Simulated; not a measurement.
# IrCl₃ bilayer from above and from the side

IrCl₃ bilayer; a = 5.988 Å in the plane. The picture shows the structure after relaxing cell and atoms with PBEsol with D3(BJ) dispersion.

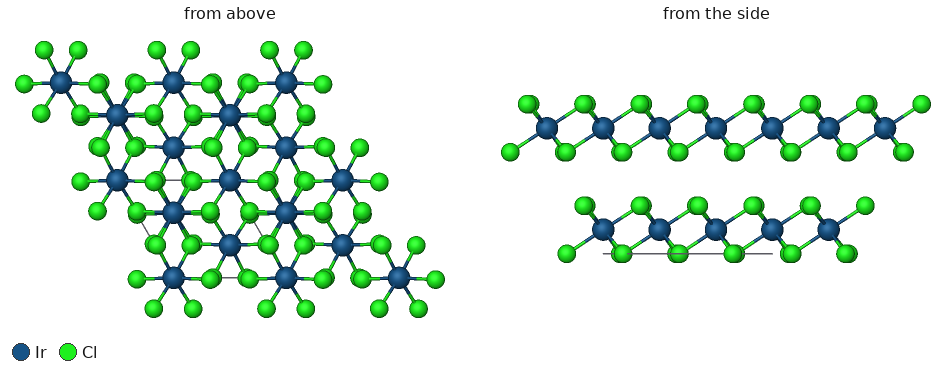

Two layers lie on one another. The gap between them, from the highest nuclei of one to the lowest of the next, measures 2.84 Å, and no bonds cross it. The closest atoms on its two sides are 3.45 Å apart. Around each Ir lie six Cl, at the corners of an octahedron, 2.33 Å away. Seen from above, the upper and lower neighbours of Ir show at different places, turned by about 60°, which tells the octahedron from a prism.

The run (cell relaxation, PBEsol-D3(BJ), IrCl3, 16 atoms, k-mesh 6×6×1, cutoff 420 eV) took 2.2 min on 4 threads of Arm Neoverse V1, shared host.
